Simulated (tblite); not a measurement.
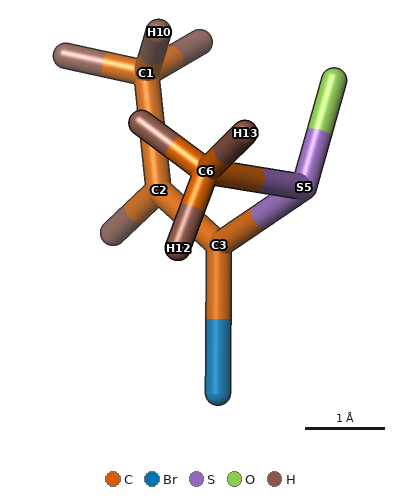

*The structure as given in the input (stick view, seen at an oblique angle; atoms are numbered from 1 in the order of the input).*

Bond lengths as drawn: Br–C 1.89 Å, C–C 1.36 to 1.50 Å, C–H 1.08 to 1.10 Å, C–S 1.78 to 1.81 Å and O–S 1.49 Å.

**Geometry relaxation of C₄H₇BrOS**

The run: geometry relaxation of C₄H₇BrOS. Method and program: GFN2-xTB geometry optimisation, gas phase (tblite 0.8.0).

**The input**
```
{"job": {"xc": "GFN2-xTB", "basis": "xTB", "kind": "relax"}, "charge": 0, "multiplicity": 1}
C     -1.729900    -0.688500    -0.186100
C     -1.246900     0.725500    -0.088800
C     -0.069900     1.171000     0.422300
Br     0.312200     3.019000     0.389100
S      1.162300     0.128800     1.180700
C      2.028300    -0.321900    -0.349300
O      0.489500    -1.096700     1.699100
H     -2.371300    -0.923300     0.673100
H     -2.335900    -0.789700    -1.093600
H     -0.942600    -1.425200    -0.259800
H     -1.946600     1.452900    -0.476300
H      2.463100     0.569200    -0.800500
H      2.831500    -1.015200    -0.080500
H      1.355400    -0.806600    -1.051600
```

The first line tells a small driver script what to run in tblite; the rest is the geometry in Å.

Hardware: 1 CPU thread, shared host.

Run as:
```bash
OMP_NUM_THREADS=1 python <driver script> task.json out
```

**Output**
```
step      E/eV     max force
  0    -638.61444    2.732
  1    -638.70625    1.943
  2    -638.73812    0.482
  3    -638.74773    0.271
  4    -638.75411    0.225
  5    -638.75995    0.279
  6    -638.76519    0.193
  7    -638.76865    0.155
  8    -638.77147    0.156
  9    -638.77419    0.149
 10    -638.77691    0.155
 11    -638.77898    0.105
 12    -638.78013    0.068
 13    -638.78075    0.059
 14    -638.78121    0.060
 15    -638.78171    0.070
 16    -638.78234    0.074
 17    -638.78312    0.085
 18    -638.78400    0.100
 19    -638.78494    0.096
 20    -638.78591    0.120
 21    -638.78700    0.126
 22    -638.78831    0.121
 23    -638.78989    0.116
 24    -638.79184    0.120
 25    -638.79420    0.135
 26    -638.79690    0.155
 27    -638.79992    0.159
 28    -638.80316    0.133
 29    -638.80605    0.120
 30    -638.80822    0.128
 31    -638.81022    0.142
 32    -638.81219    0.125
 33    -638.81290    0.166
 34    -638.81422    0.095
 35    -638.81503    0.069
 36    -638.81593    0.057
 37    -638.81734    0.090
 38    -638.81909    0.121
 39    -638.82106    0.111
 40    -638.82259    0.135
 41    -638.82450    0.137
 42    -638.82671    0.153
 43    -638.82932    0.189
 44    -638.83110    0.133
 45    -638.83212    0.100
 46    -638.83323    0.078
 47    -638.83440    0.076
 48    -638.83541    0.082
 49    -638.83634    0.076
 50    -638.83683    0.058
 51    -638.83715    0.043
 52    -638.83748    0.050
 53    -638.83789    0.051
 54    -638.83829    0.051
 55    -638.83866    0.040
 56    -638.83902    0.048
 57    -638.83940    0.063
 58    -638.83976    0.060
 59    -638.84005    0.043
 60    -638.84024    0.034
 61    -638.84038    0.029
 62    -638.84047    0.022
 63    -638.84053    0.017
 64    -638.84056    0.014
 65    -638.84059    0.014
 66    -638.84060    0.010
 67    -638.84061    0.009
 68    -638.84062    0.008
 69    -638.84063    0.007
 70    -638.84064    0.006
 71    -638.84064    0.006
 72    -638.84065    0.005
 73    -638.84065    0.005
 74    -638.84066    0.005
 75    -638.84066    0.004
 76    -638.84066    0.004
 77    -638.84066    0.004
 78    -638.84067    0.006
 79    -638.84067    0.006
 80    -638.84068    0.006
 81    -638.84068    0.007
 82    -638.84069    0.008
 83    -638.84070    0.009
 84    -638.84072    0.012
 85    -638.84074    0.011
 86    -638.84075    0.011
 87    -638.84076    0.012
 88    -638.84078    0.012
 89    -638.84079    0.010
 90    -638.84081    0.008
 91    -638.84081    0.005
 92    -638.84082    0.004
 93    -638.84082    0.003
 94    -638.84082    0.003
```

**Trajectory as extended XYZ (Å, eV, eV/Å), 12 frames, from step=0 to step=94**
```
14
Properties=species:S:1:pos:R:3:forces:R:3 step=0 energy=-638.61444
C    -1.7299   -0.6885   -0.1861   -0.2080   0.2490  -0.2670
C    -1.2469    0.7255   -0.0888    1.1100   0.2230   0.4940
C    -0.0699    1.1710    0.4223   -2.3090  -0.8290  -1.2020
Br    0.3122    3.0190    0.3891    0.2540   0.0450   0.1260
S     1.1623    0.1288    1.1807    0.1600  -0.9770   1.7420
C     2.0283   -0.3219   -0.3493    0.3500  -0.3060  -0.6110
O     0.4895   -1.0967    1.6991    0.5460   1.2010  -0.7870
H    -2.3713   -0.9233    0.6731    0.2490   0.0410  -0.1680
H    -2.3359   -0.7897   -1.0936   -0.0220   0.1030   0.1870
H    -0.9426   -1.4252   -0.2598    0.1960  -0.0070   0.3210
H    -1.9466    1.4529   -0.4763   -0.0190   0.1340   0.0230
H     2.4631    0.5692   -0.8005   -0.1090  -0.0450   0.1350
H     2.8315   -1.0152   -0.0805   -0.2090   0.1520  -0.0170
H     1.3554   -0.8066   -1.0516    0.0100   0.0160   0.0250
14
Properties=species:S:1:pos:R:3:forces:R:3 step=8 energy=-638.77147
C    -1.7401   -0.6851   -0.2073   -0.0200   0.0210   0.0560
C    -1.2728    0.7255   -0.1124   -0.0870  -0.0160  -0.0450
C    -0.1162    1.1270    0.3858   -0.0290   0.0390  -0.0700
Br    0.3528    2.9692    0.4147    0.0960   0.0380   0.0320
S     1.1752    0.1389    1.2124    0.0190  -0.0310   0.0710
C     2.0400   -0.3221   -0.3523    0.0230   0.0130  -0.0540
O     0.5206   -1.0766    1.6789    0.0290  -0.1010   0.0650
H    -2.3519   -0.9189    0.6646   -0.0660   0.0290  -0.0140
H    -2.3583   -0.7934   -1.0984    0.0910  -0.1130   0.0570
H    -0.9203   -1.3989   -0.2077   -0.0600   0.0640  -0.0710
H    -1.9651    1.4733   -0.4851    0.0000  -0.0130  -0.0180
H     2.4549    0.5775   -0.7899    0.0300   0.0290  -0.0150
H     2.8322   -1.0165   -0.0900    0.0080   0.0380   0.0200
H     1.3482   -0.8005   -1.0353   -0.0350   0.0020  -0.0130
14
Properties=species:S:1:pos:R:3:forces:R:3 step=17 energy=-638.78312
C    -1.7525   -0.6803   -0.2012   -0.0140  -0.0070   0.0170
C    -1.2916    0.7361   -0.1250    0.0050  -0.0530  -0.0330
C    -0.1298    1.1185    0.3793   -0.0310  -0.0060  -0.0140
Br    0.4086    2.9434    0.4272    0.0020  -0.0060  -0.0120
S     1.1677    0.1300    1.2169   -0.0150  -0.0160   0.0050
C     2.0376   -0.3094   -0.3521    0.0280   0.0160  -0.0430
O     0.5554   -1.1069    1.6854   -0.0180  -0.0260   0.0020
H    -2.3810   -0.9000    0.6633   -0.0010   0.0050  -0.0210
H    -2.3499   -0.8376   -1.0985    0.0470   0.0400   0.0280
H    -0.9222   -1.3810   -0.1877   -0.0520   0.0260   0.0470
H    -1.9803    1.4814   -0.5115    0.0520  -0.0190   0.0120
H     2.4523    0.5893   -0.7898    0.0090   0.0840  -0.0030
H     2.8352   -0.9959   -0.0896    0.0180  -0.0180   0.0190
H     1.3499   -0.7880   -1.0389   -0.0310  -0.0200  -0.0050
14
Properties=species:S:1:pos:R:3:forces:R:3 step=25 energy=-638.79420
C    -1.7799   -0.6825   -0.1699    0.0050   0.0280  -0.0220
C    -1.2857    0.7247   -0.1328   -0.0430  -0.0530   0.0340
C    -0.1291    1.0859    0.3949   -0.0360   0.0840  -0.0490
Br    0.4678    2.8939    0.3972    0.0020  -0.0080  -0.0010
S     1.1603    0.0873    1.2228   -0.0140   0.0350   0.0020
C     2.0389   -0.2684   -0.3657    0.0140  -0.0330   0.0740
O     0.5715   -1.1777    1.6459    0.0030  -0.0040  -0.0410
H    -2.4757   -0.8513    0.6565    0.0210   0.0460  -0.1250
H    -2.3063   -0.8499   -1.1094    0.0100  -0.0700   0.0860
H    -0.9665   -1.3965   -0.0621   -0.1060   0.0380   0.0090
H    -1.9408    1.4762   -0.5673    0.0670  -0.0600   0.0680
H     2.4270    0.6598   -0.7732   -0.0290  -0.0690   0.0210
H     2.8478   -0.9384   -0.0963    0.0980   0.0020  -0.0820
H     1.3702   -0.7636   -1.0626    0.0080   0.0630   0.0230
14
Properties=species:S:1:pos:R:3:forces:R:3 step=34 energy=-638.81422
C    -1.8402   -0.6817   -0.1232   -0.0190  -0.0290   0.0080
C    -1.2687    0.6954   -0.1371   -0.0590  -0.0160   0.0370
C    -0.1100    1.0348    0.4018   -0.0130   0.0430  -0.0840
Br    0.5550    2.8231    0.3410   -0.0530  -0.0440   0.0290
S     1.1649    0.0132    1.2311   -0.0340   0.0070  -0.0080
C     2.0761   -0.2111   -0.3616   -0.0220   0.0070   0.0200
O     0.5824   -1.2875    1.5434    0.0580   0.0060   0.0090
H    -2.6740   -0.7234    0.5805    0.0260   0.0490  -0.0350
H    -2.2334   -0.9334   -1.1078    0.0480   0.0220   0.0070
H    -1.1054   -1.4203    0.1832   -0.0490   0.0320   0.0030
H    -1.8797    1.4561   -0.6163    0.0290  -0.0230   0.0650
H     2.3833    0.7648   -0.7201    0.0540  -0.0370  -0.0240
H     2.9426   -0.8366   -0.1721   -0.0290   0.0160   0.0160
H     1.4065   -0.6939   -1.0650    0.0620  -0.0340  -0.0460
14
Properties=species:S:1:pos:R:3:forces:R:3 step=42 energy=-638.82671
C    -1.8759   -0.6832   -0.1099   -0.0120   0.0420  -0.0040
C    -1.2807    0.6805   -0.1279   -0.0630   0.0480   0.0400
C    -0.1064    1.0077    0.3790   -0.0030   0.1500  -0.0310
Br    0.5308    2.8104    0.3447   -0.0160  -0.0760   0.0140
S     1.1716    0.0061    1.2092    0.1310  -0.0520  -0.0390
C     2.1122   -0.2016   -0.3724    0.0060  -0.0110   0.0170
O     0.6177   -1.3082    1.5152   -0.0100   0.0080  -0.0160
H    -2.7670   -0.6417    0.5171   -0.0280  -0.1190  -0.0340
H    -2.1844   -0.9651   -1.1164    0.0000  -0.0030   0.0300
H    -1.1914   -1.4261    0.2879   -0.0360   0.0500   0.0180
H    -1.9016    1.4581   -0.5638    0.0160  -0.0280  -0.0170
H     2.4208    0.7769   -0.7242    0.0020  -0.0370  -0.0180
H     2.9838   -0.8156   -0.1680   -0.0280   0.0090   0.0420
H     1.4698   -0.6987   -1.0926    0.0420   0.0190  -0.0020
14
Properties=species:S:1:pos:R:3:forces:R:3 step=51 energy=-638.83715
C    -1.9192   -0.6738   -0.0878    0.0150   0.0040   0.0060
C    -1.3106    0.6848   -0.0966   -0.0150   0.0090  -0.0160
C    -0.1126    0.9982    0.3666   -0.0210   0.0230  -0.0050
Br    0.5279    2.7962    0.3476    0.0000  -0.0320  -0.0280
S     1.1875   -0.0021    1.1777   -0.0070  -0.0140  -0.0030
C     2.1530   -0.1959   -0.3869   -0.0010   0.0000   0.0110
O     0.6493   -1.3257    1.4709   -0.0290  -0.0130  -0.0150
H    -2.8714   -0.6345    0.4407    0.0010   0.0130   0.0060
H    -2.1308   -0.9906   -1.1095    0.0420   0.0000   0.0090
H    -1.2757   -1.3990    0.3972    0.0290  -0.0210  -0.0010
H    -1.9248    1.4657   -0.5341   -0.0170   0.0240   0.0310
H     2.4633    0.7819   -0.7372    0.0030  -0.0100  -0.0080
H     3.0218   -0.8005   -0.1467    0.0000   0.0070   0.0030
H     1.5416   -0.7053   -1.1242   -0.0010   0.0120   0.0100
14
Properties=species:S:1:pos:R:3:forces:R:3 step=59 energy=-638.84005
C    -1.9178   -0.6711   -0.0802   -0.0190  -0.0200   0.0080
C    -1.3260    0.6947   -0.0807    0.0070  -0.0190  -0.0270
C    -0.1176    1.0014    0.3599   -0.0100   0.0010  -0.0190
Br    0.5336    2.7905    0.3212    0.0220   0.0300   0.0020
S     1.1756   -0.0099    1.1677    0.0110  -0.0070  -0.0270
C     2.1625   -0.1961   -0.3865   -0.0180  -0.0020   0.0120
O     0.6282   -1.3350    1.4391    0.0080   0.0010   0.0010
H    -2.8850   -0.6423    0.4216    0.0060  -0.0010  -0.0220
H    -2.0896   -0.9975   -1.1074    0.0110   0.0190   0.0370
H    -1.2769   -1.3870    0.4241    0.0050   0.0140  -0.0110
H    -1.9503    1.4794   -0.4984    0.0030  -0.0130   0.0220
H     2.4771    0.7790   -0.7416   -0.0150  -0.0110   0.0270
H     3.0299   -0.7991   -0.1347   -0.0280   0.0110  -0.0090
H     1.5555   -0.7075   -1.1263    0.0190  -0.0010   0.0050
14
Properties=species:S:1:pos:R:3:forces:R:3 step=68 energy=-638.84062
C    -1.9187   -0.6707   -0.0762   -0.0030  -0.0060  -0.0010
C    -1.3282    0.6956   -0.0788   -0.0040  -0.0050  -0.0010
C    -0.1167    1.0016    0.3531   -0.0020   0.0060   0.0010
Br    0.5403    2.7906    0.3152    0.0000   0.0000   0.0000
S     1.1732   -0.0127    1.1625    0.0040  -0.0050  -0.0010
C     2.1627   -0.1963   -0.3866   -0.0010   0.0000   0.0000
O     0.6266   -1.3387    1.4310   -0.0040   0.0010   0.0070
H    -2.8925   -0.6423    0.4112    0.0040   0.0020   0.0010
H    -2.0770   -1.0004   -1.1034    0.0050  -0.0010  -0.0020
H    -1.2802   -1.3828    0.4360   -0.0020   0.0050   0.0010
H    -1.9577    1.4802   -0.4876    0.0030   0.0010   0.0020
H     2.4750    0.7813   -0.7349    0.0000  -0.0010   0.0000
H     3.0301   -0.7973   -0.1330    0.0000   0.0000  -0.0030
H     1.5624   -0.7085   -1.1307    0.0010   0.0030  -0.0030
14
Properties=species:S:1:pos:R:3:forces:R:3 step=76 energy=-638.84066
C    -1.9195   -0.6708   -0.0755    0.0010  -0.0020   0.0000
C    -1.3281    0.6952   -0.0783   -0.0020   0.0000   0.0020
C    -0.1165    1.0008    0.3535   -0.0010   0.0020  -0.0010
Br    0.5414    2.7894    0.3142    0.0000   0.0010   0.0010
S     1.1733   -0.0145    1.1623    0.0010   0.0000  -0.0020
C     2.1627   -0.1961   -0.3873    0.0000   0.0000  -0.0010
O     0.6249   -1.3396    1.4317    0.0010   0.0000   0.0010
H    -2.8953   -0.6407    0.4075   -0.0010   0.0020  -0.0020
H    -2.0724   -1.0029   -1.1027    0.0020  -0.0010  -0.0010
H    -1.2837   -1.3815    0.4416    0.0020  -0.0010   0.0010
H    -1.9570    1.4803   -0.4868    0.0010   0.0010  -0.0010
H     2.4742    0.7827   -0.7332    0.0000   0.0010   0.0000
H     3.0313   -0.7961   -0.1354   -0.0010  -0.0030   0.0000
H     1.5641   -0.7067   -1.1338   -0.0030   0.0000   0.0020
14
Properties=species:S:1:pos:R:3:forces:R:3 step=85 energy=-638.84074
C    -1.9142   -0.6718   -0.0774    0.0070   0.0050   0.0000
C    -1.3272    0.6964   -0.0789   -0.0010   0.0020   0.0020
C    -0.1169    1.0042    0.3554    0.0020  -0.0030   0.0030
Br    0.5389    2.7936    0.3212   -0.0010   0.0000  -0.0030
S     1.1743   -0.0104    1.1636    0.0020  -0.0040  -0.0060
C     2.1576   -0.1990   -0.3895   -0.0050   0.0050   0.0020
O     0.6250   -1.3336    1.4398    0.0000  -0.0020   0.0030
H    -2.8926   -0.6446    0.4006    0.0010   0.0020  -0.0060
H    -2.0593   -1.0078   -1.1046   -0.0010   0.0060   0.0030
H    -1.2778   -1.3781    0.4449   -0.0010  -0.0050   0.0020
H    -1.9570    1.4812   -0.4869    0.0000  -0.0060  -0.0010
H     2.4751    0.7787   -0.7332    0.0050  -0.0030  -0.0030
H     3.0220   -0.8073   -0.1418   -0.0100   0.0050  -0.0020
H     1.5515   -0.7020   -1.1353    0.0030   0.0000   0.0050
14
Properties=species:S:1:pos:R:3:forces:R:3 step=94 energy=-638.84082
C    -1.9090   -0.6726   -0.0773    0.0010   0.0010  -0.0010
C    -1.3252    0.6968   -0.0766    0.0000   0.0000   0.0010
C    -0.1164    1.0070    0.3598    0.0000  -0.0020   0.0010
Br    0.5367    2.7973    0.3248    0.0010  -0.0010  -0.0020
S     1.1761   -0.0081    1.1651    0.0010   0.0000  -0.0020
C     2.1518   -0.1998   -0.3921   -0.0010   0.0010   0.0010
O     0.6257   -1.3301    1.4452    0.0010   0.0010   0.0020
H    -2.8935   -0.6457    0.3874   -0.0010  -0.0010   0.0000
H    -2.0407   -1.0112   -1.1053    0.0000  -0.0010  -0.0020
H    -1.2780   -1.3768    0.4545   -0.0010  -0.0010   0.0000
H    -1.9563    1.4791   -0.4869    0.0020   0.0010   0.0020
H     2.4772    0.7757   -0.7345   -0.0010   0.0000   0.0000
H     3.0115   -0.8162   -0.1491   -0.0020   0.0010   0.0000
H     1.5394   -0.6958   -1.1373    0.0000   0.0000   0.0020
```

**Summary**

| quantity | value |
| --- | --- |
| outcome | converged |
| total energy | −638.8408 eV |
| wall time | 0.51 s |
| peak memory | 0.18 GiB |

Hardware: one thread of Arm Neoverse V2. The machine was shared with other jobs.
